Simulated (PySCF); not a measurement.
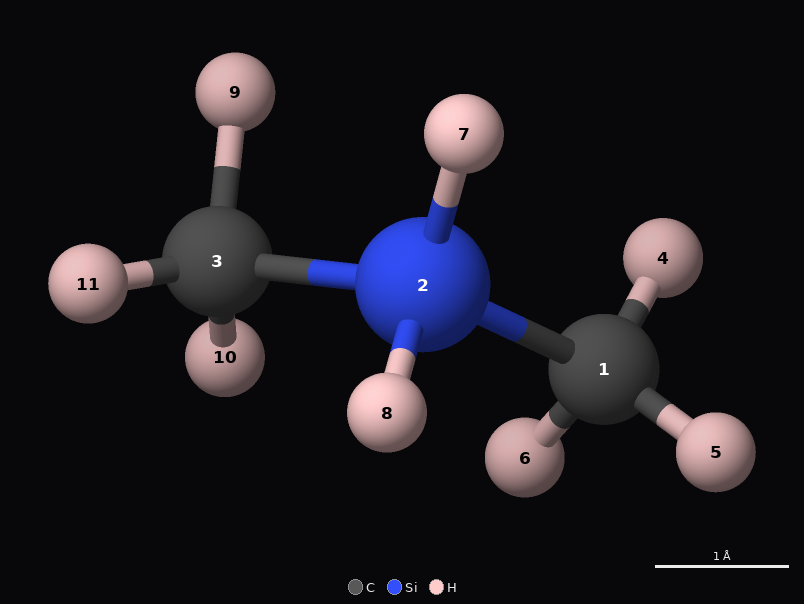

The atoms are numbered. Geometry: a distorted geometry made from a computed GFN2-xTB structure, not a minimum.

What is the geometry at C1?

C1 has 4 neighbours (Si2 at 1.93, H4 at 1.14, H5 at 1.16, H6 at 1.18 Å); the arrangement is tetrahedral.

What is the geometry at C3?

C3 has 4 neighbours (Si2 at 1.86, H9 at 1.32, H10 at 1.30, H11 at 1.16 Å); the arrangement is tetrahedral.

Timing: the PBE0/pcSseg-1 NMR shielding run behind this (11 atoms in its input) took 5.2 s of wall time on one thread (processor not recorded).
